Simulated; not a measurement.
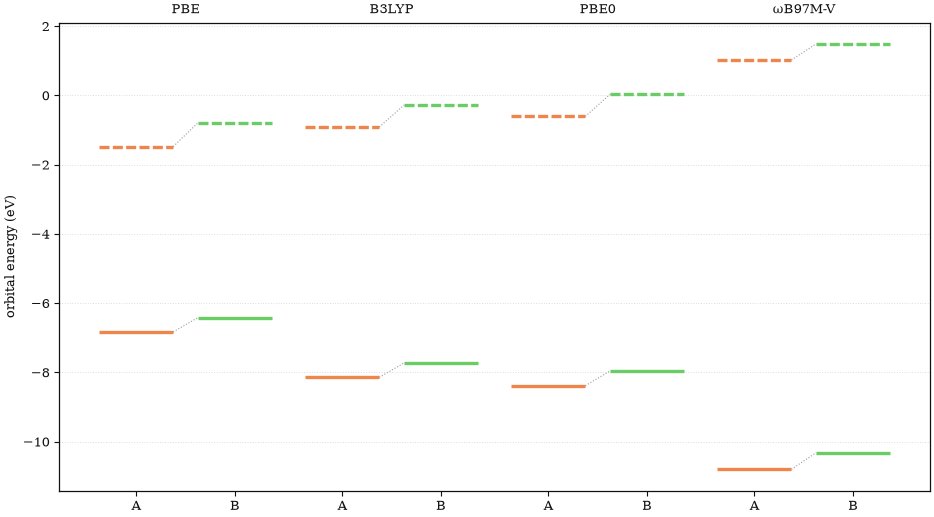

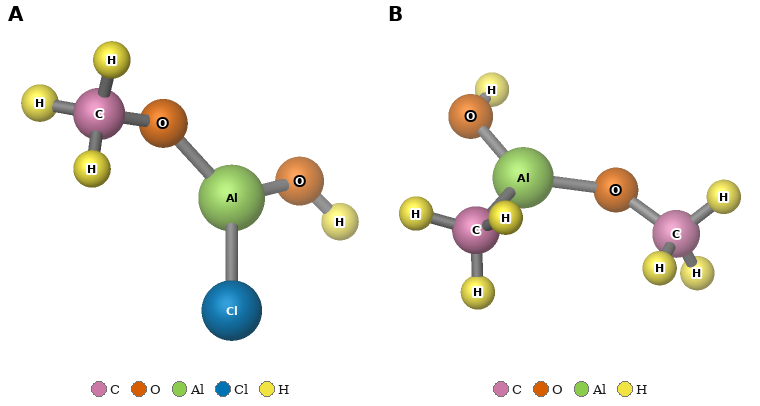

One change: A, CH₄AlClO₂ (SMILES C[O][Al]([OH])[Cl]), becomes B, C₂H₇AlO₂ (SMILES C[O][Al]([CH3])[OH]). Cl on Al is replaced by CH₃. HOMO (solid) and LUMO (dashed) computed in def2-TZVPP at PBE0-D4/def2-TZVP geometries, both minima by their frequencies, gas phase. Empty levels above zero depend strongly on the basis.

Q: What does the change do to HOMO and LUMO?

A: PBE: the HOMO rises by 0.41 eV, the LUMO rises by 0.69 eV, and the separation goes from 5.35 to 5.62 eV. B3LYP: the HOMO rises by 0.42 eV, the LUMO rises by 0.63 eV, and the separation goes from 7.23 to 7.45 eV. PBE0: the HOMO rises by 0.43 eV, the LUMO rises by 0.64 eV, and the separation goes from 7.78 to 7.99 eV. ωB97M-V: the HOMO rises by 0.48 eV, the LUMO rises by 0.47 eV, and the separation goes from 11.82 to 11.81 eV.

Q: Do the functionals agree on the effect?

A: They agree on the direction for both levels; the HOMO shift lies between 0.41 and 0.48 eV and the LUMO shift between 0.47 and 0.69 eV, while the separations themselves differ by up to 6.5 eV between functionals.

Known limits of this run: one conformer of each flexible molecule.
